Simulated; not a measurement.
## GeH3F (GeFH3): the energy, rung by rung

GeH3F: 5 atoms, total charge 0, spin state singlet. As SMILES, `[H][Ge]([H])([H])[F]`. The shape comes from GFN2-xTB, which is rough for such elements, and wasn't checked as a minimum.

```xyz
5

Ge   -0.0013    0.0007   -0.1397
F     0.0103   -0.0182    1.5949
H     1.4486    0.0117   -0.4946
H    -0.7318    1.2607   -0.4655
H    -0.7258   -1.2550   -0.4950
```

Each level gives the energy change with the Ge1–H4 bond stretched from 1.492 to 1.866 Å (eV). The values are calculated.

| level | kind | program | value (eV) | less FCI/STO-3G | CPU time (all runs) |
| --- | --- | --- | --- | --- | --- |
| BLYP/STO-3G (restricted) | GGA | unnamed code | 1.10 | +0.07 | 2.6 s |
| r2SCAN/STO-3G (restricted) | meta-GGA | unnamed code | 1.18 | +0.15 | 6.3 s |
| BHLYP/STO-3G (restricted) | global hybrid | unnamed code | 1.30 | +0.27 | 2.6 s |
| CAM-B3LYP/STO-3G (restricted) | range-separated hybrid | unnamed code | 1.28 | +0.25 | 3.1 s |
| wB97X/STO-3G (restricted) | range-separated hybrid | unnamed code | 1.27 | +0.24 | 11 s |
| MP2/STO-3G (restricted) | perturbation theory | unnamed code | 1.20 | +0.17 | 0.39 s |
| BCCD(T)/STO-3G (restricted) | coupled cluster or CI | unnamed code | 1.03 | 0.00 | 0.66 s |
| CCSDT(Q)/STO-3G (restricted) | coupled cluster or CI | unnamed code | 1.03 | 0.00 | 1.4 s |
| FCI/STO-3G | exact in the basis | unnamed code | 1.03 | 0.00 | 26 s |

FCI/STO-3G is exact within its basis and frozen core, so for wave-function methods in that basis the difference is their error; functionals converge differently with the basis, so for them it is only a difference. All-electron rows without a relativistic Hamiltonian named are non-relativistic. The first shape isn't each level's own minimum. The values span 1.03 to 1.30 eV. All rows use very small basis sets, so even the best lies far from the true value. In the correlated wave-function rows the outer d shell of Ge is correlated, in sets not made for it. Times are those of the runs behind each value, whatever else they computed, on shared processors: orders of magnitude only.

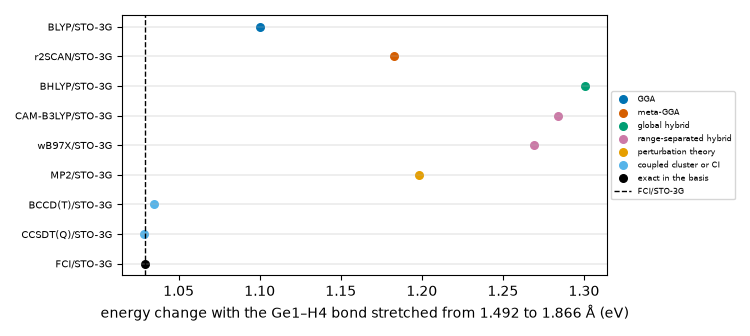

The values of the table, level by level.

Hardware for the timed run behind this: one thread of Arm Neoverse V1. The host was shared with other jobs. The program was a development build.
